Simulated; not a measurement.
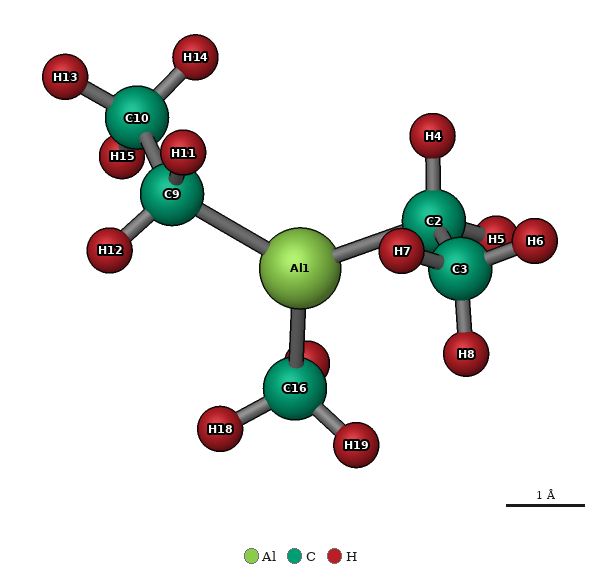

Figure 1. The structure as given in the input (ball-and-stick view, seen at a tilt; atoms are numbered from 1 in the order of the input). Sticks mark near contacts. Bond lengths as drawn: Al–C 1.96 to 1.97 Å, C–C 1.54 Å and C–H 1.10 to 1.11 Å.

**Two runs on C$_{5}$H$_{13}$Al**

System: C$_{5}$H$_{13}$Al, charge +1, multiplicity 2.
Method of the first run: UKS PBE-D4/def2-TZVP.

The geometry comes from this level: PBE0-D4/def2-SVP. Text and figures count atoms from 1; the logs count them from 0 in places.

Input, the first run:
```yaml
crystal:
  periodic: [false, false, false]
  atoms:
    - {symbol: Al, position_ang: [-0.185909, -0.368053, 0.009483]}
    - {symbol: C, position_ang: [1.788636, -0.382733, 0.000362]}
    - {symbol: C, position_ang: [2.400581, -0.339881, 1.407459]}
    - {symbol: H, position_ang: [2.153835, 0.482053, -0.583519]}
    - {symbol: H, position_ang: [2.153212, -1.280520, -0.531007]}
    - {symbol: H, position_ang: [3.503967, -0.335833, 1.387754]}
    - {symbol: H, position_ang: [2.093705, 0.561325, 1.965676]}
    - {symbol: H, position_ang: [2.101174, -1.210295, 2.016218]}
    - {symbol: C, position_ang: [-1.159118, 1.350245, 0.001417]}
    - {symbol: C, position_ang: [-1.647508, 1.768874, -1.392305]}
    - {symbol: H, position_ang: [-0.508675, 2.141312, 0.416702]}
    - {symbol: H, position_ang: [-2.025046, 1.283905, 0.685605]}
    - {symbol: H, position_ang: [-2.191582, 2.728886, -1.377864]}
    - {symbol: H, position_ang: [-0.813181, 1.892951, -2.103982]}
    - {symbol: H, position_ang: [-2.333853, 1.024699, -1.831127]}
    - {symbol: C, position_ang: [-1.179981, -2.061916, 0.000016]}
    - {symbol: H, position_ang: [-1.332867, -2.405742, -1.039657]}
    - {symbol: H, position_ang: [-2.181191, -1.978012, 0.453506]}
    - {symbol: H, position_ang: [-0.636219, -2.871265, 0.515271]}
basis:
  gaussian: {orbitals: def2-TZVP, initial_orbitals: start.molden}
total_charge: 1
magnetization: {spin_polarized: true, initial_magnetization: 1}
hamiltonian: {xc: pbe, dispersion: d4}
scf: {omitted_lower_state_checks: [starts]}
output: {orbitals: {seedname: orbitals}}
```

Launched with:
```bash
dft run in.yaml --threads 2 --pin off --events-out ev --progress --plain --max-ram 32768MiB --backend cuda --devices 0, --max-vram 18GiB
```

Hardware: 2 CPU threads, shared host.

Output (the first run):
```
Functional definition: PBE
  parameter kappa = 0.804
  parameter beta = 0.06672455060314922
  exchange = pbe_x(kappa = kappa, mu = beta*pi^2/3)
  correlation = pbe_c(beta = beta)
these checks for a lower state are left out or cut short: starts
1731 factors; their error is unknown
mean field evaluation 1: about -11976.5234 eV, gradient 7.5e0 eV
mean field evaluation 2: about -11976.6622 eV, gradient 1.9e-1 eV
mean field evaluation 4: about -11976.6068 eV, gradient 4.0e-3 eV
mean field evaluation 8: about -11976.6068 eV, gradient 5.9e-6 eV
mean field -11976.60680824 eV, -440.1321821673 hartree, gradient 5.9e-6 eV, S^2 0.753571; 0 other end points of the search recorded, 0 dependent functions left out
reference -11976.60685932 eV, -440.1321840442 hartree; 28, 27 occupied and 242, 243 virtual orbitals, 1731 factors
Total energy: -11976.92156661 eV, -440.1437493239 hartree
Checks for a lower state left out: starts
```

For the second run the input was changed thus:
```diff
-hamiltonian: {xc: pbe, dispersion: d4}
+hamiltonian: {xc: {name: LC-wPBE}}
```

How does the second run compare with the first run?

The total energies belong to different models, so their difference says nothing on which is more stable or more accurate. The HOMO goes from −10.92 to −14.37 eV. The LUMO goes from −11.04 to −8.65 eV. Where the LUMO lies below the HOMO, the two belong to different spins, or the levels aren't filled from the bottom.

Output (the second run):
```
Functional definition: LC-wPBE
  parameter omega = 0.4/bohr
  exchange = pbe_x_sr(omega) + exact_x_lr(omega)
  correlation = pbe_c
these checks for a lower state are left out or cut short: starts
1731 factors; their error is unknown
646 factors; integrals over basis functions are off by at most 1.6e-5 eV
mean field evaluation 1: about -11982.0033 eV, gradient 6.5e0 eV
mean field evaluation 2: about -11982.1545 eV, gradient 2.2e-1 eV
mean field evaluation 4: about -11982.1043 eV, gradient 3.2e-3 eV
mean field evaluation 8: about -11982.1043 eV, gradient 1.1e-5 eV
mean field -11982.10425358 eV, -440.3342095572 hartree, gradient 1.2e-5 eV, S^2 0.774736; 0 other end points of the search recorded, 0 dependent functions left out
reference -11982.10425359 eV, -440.3342095575 hartree; 28, 27 occupied and 242, 243 virtual orbitals, 1731 factors
Total energy: -11982.10425359 eV, -440.3342095575 hartree
Checks for a lower state left out: starts
```

The two runs side by side:

| quantity | the first run | the second run |
| --- | --- | --- |
| outcome | converged | converged |
| total energy (hartree) | −440.143749 | −440.334210 |
| HOMO (eV) | −10.92 | −14.37 |
| LUMO (eV) | −11.04 | −8.65 |
| ⟨S²⟩ | 0.754 | 0.775 |
| basis functions | 270 | 270 |
| wall time (shared host) | 7 s | 8 s |

Hardware for the timed runs behind this: one NVIDIA H100 GPU, with 2 threads of AMD EPYC 7R13. The machines and some GPUs were shared, and the program was a development build.
